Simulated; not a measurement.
# C2BFZn (SMILES [C+]#C[B](F)[Zn]) (charge +1, doublet): what the fields show

Input

```
basis:
  gaussian:
    orbitals: def2-TZVPD
crystal:
  periodic: [false, false, false]
  atoms:
    - {symbol: C, position_ang: [0.772555, 1.158727, -1.505251]}
    - {symbol: C, position_ang: [0.301590, 0.230246, -0.858666]}
    - {symbol: B, position_ang: [-0.331459, -0.863649, -0.082337]}
    - {symbol: F, position_ang: [0.152555, -1.922340, 0.465087]}
    - {symbol: Zn, position_ang: [-2.482380, -0.660722, 0.195431]}
total_charge: 1
magnetization:
  spin_polarized: true
  initial_magnetization: 1
hamiltonian:
  xc: pbe0
output: {forces: true, orbitals: {seedname: orbitals}}
```

Launched as:

```sh
dft run input.yaml --threads 2 --pin off --max-ram 4350MiB --events-out events.jsonl --progress --plain --runs-dir runs
```

Geometry: PBE0-D3(BJ)/def2-SVP; ⟨S²⟩ = 0.81, above the pure value of 0.75.

Method: isolated molecule in a Gaussian basis; Kohn-Sham density functional theory, functional PBE0.

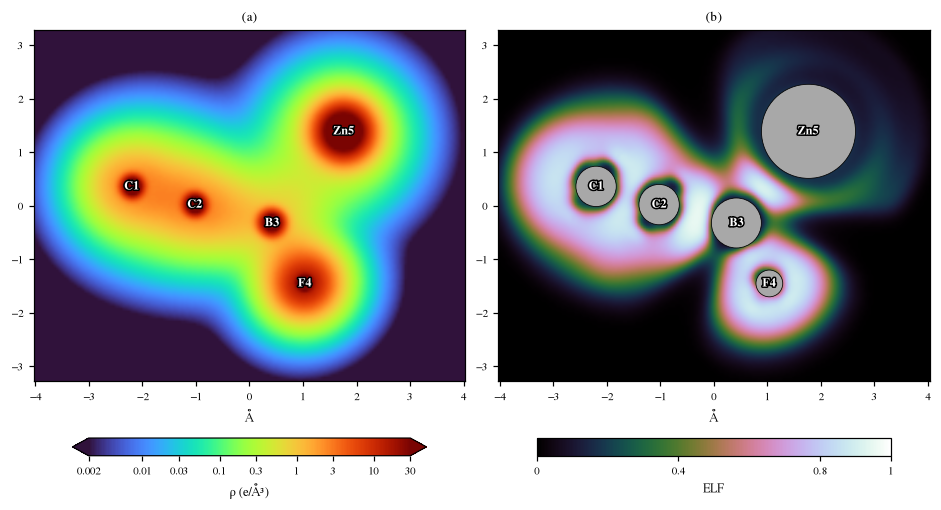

Figure 1. (a) electron density; (b) electron localisation function on the molecular plane. Grey discs cover the atomic cores in the ELF map.

Q: Read the bonding off the picture.

A:
- The plane passes through C, B, F and Zn nuclei.
- C–C (1.23 Å): ρ is about 2.7 e/Å³ halfway; the ELF peaks at about 0.80 between the atoms; a multiple bond.
- B–F (1.29 Å): ρ is about 2.5 e/Å³ halfway; the ELF peaks at about 0.85 between the atoms, as expected for a polar covalent bond.
- C–B (1.48 Å): the density is about 1.6 e/Å³ at the midpoint; the ELF peaks at about 0.95 between the atoms: localised, covalent bonding.
- Zn–B (2.18 Å): ρ at the midpoint is about 0.48 e/Å³; the ELF peaks at about 0.90 in the valence shell of B, 0.8 Å from its nucleus, and is about 0.55 at the midpoint.
- The ELF also peaks beside F4 and C1, away from the bonds: non-bonding electrons, paired or unpaired.

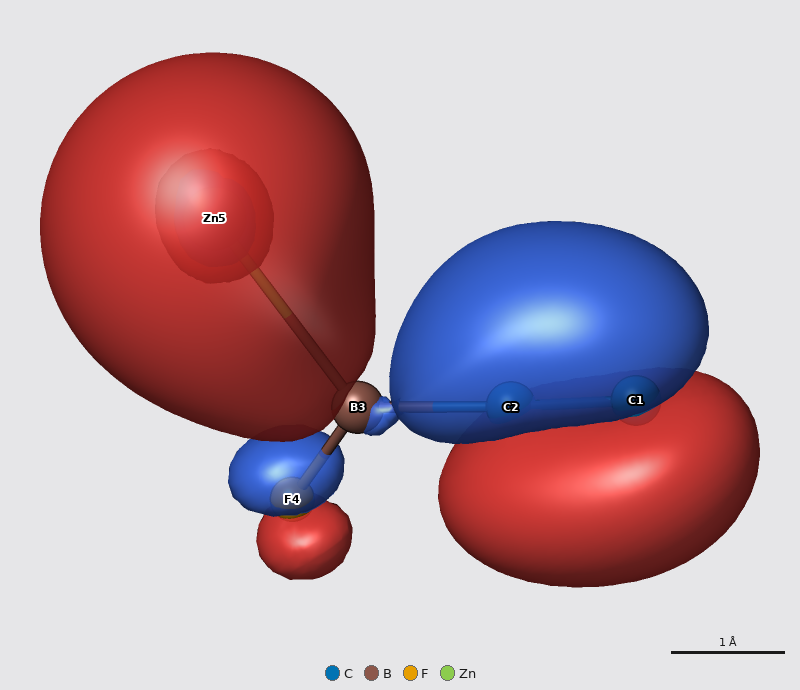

Figure 2. The HOMO (β) at ±0.08 Å⁻³ᐟ² (red and blue are the two phases), seen at a tilt.

Q: What is the character of this orbital?

A: Its weight (Hirshfeld) is mainly on C2 (about 30 %), Zn5 (about 30 %), C1 (about 30 %) and B3 (about 10 %); it is symmetric in the molecular plane (an in-plane orbital: σ, lone-pair or in-plane π type). Its energy is −13.23 eV.

The run behind this (5 atoms in its input) took 21 s of wall time on 2 threads of Arm Neoverse V1. The host was shared, so the time is rough. The program was a development build.
